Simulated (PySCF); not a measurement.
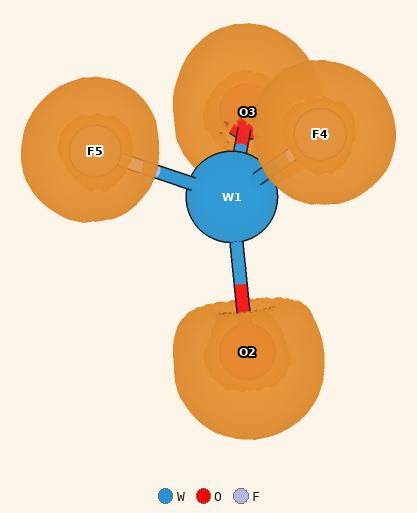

F₂O₂W (charge −1, doublet). Isosurface of the electron localisation function at 0.75 (orange), seen at an oblique angle. Core shells and regions of very low density are left out.

Core potentials replace the inner electrons of W.

Computed with PySCF 2.14.0, UKS B3LYP, W def2-SVP with ECP60, O def2-SVP, F def2-SVP; non-relativistic Hamiltonian with scalar-relativistic core potentials where named; density fitting.

| atom | x (Å) | y (Å) | z (Å) |
| --- | --- | --- | --- |
| W | 0.0000 | 0.0000 | 0.1975 |
| O | 1.0277 | 1.0277 | 1.1632 |
| O | -1.0277 | -1.0277 | 1.1632 |
| F | 0.8937 | -0.8937 | -1.2926 |
| F | -0.8937 | 0.8937 | -1.2926 |

Describe the localisation domains.

At this value the surface marks out two regions wrapped around F (the valence shell of each) and two regions wrapped around O (the valence shell of each).

Values along some short contacts:
W–O (1.74 Å): the ELF peaks at about 0.80 in the valence shell of O, 0.5 Å from its nucleus, and drops to about 0.35 between the two atoms. W–F (1.95 Å): the ELF peaks at about 0.85 in the valence shell of F, 0.5 Å from its nucleus, and drops to about 0.20 between the two atoms.

Time and hardware: the PySCF run behind this (5 atoms in its input) took 14 s of wall time on 2 threads of Arm Neoverse V2. The host was shared, so the time is rough.
